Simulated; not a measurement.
# Ba on the Pb(100) surface

Ba atoms on one face of a Pb(100) slab of five planes, one for every three atoms of the outermost plane. The atoms were relaxed with PBE. Deeper planes are drawn paler.

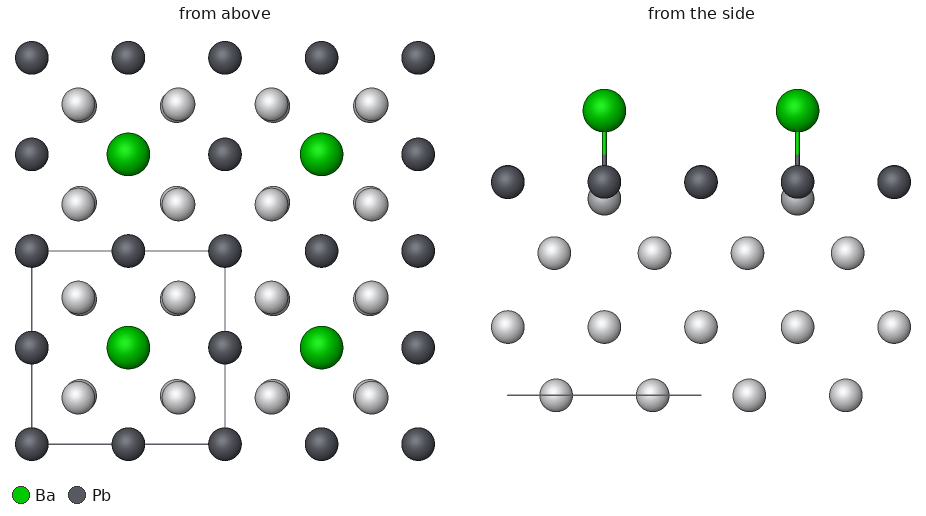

Each Ba sits on top of one atom, 2.59 Å above the outermost plane of Pb, with Ba–Pb distances of 3.19 Å. Whether another site would be lower in energy isn't told by this run.

Cost of the run (relaxation of atoms and DOS, PBE, BaPb16, 17 atoms, k-mesh 5×5×1, cutoff 420 eV): 5.8 min of wall time on 4 threads of Arm Neoverse V1, shared host.
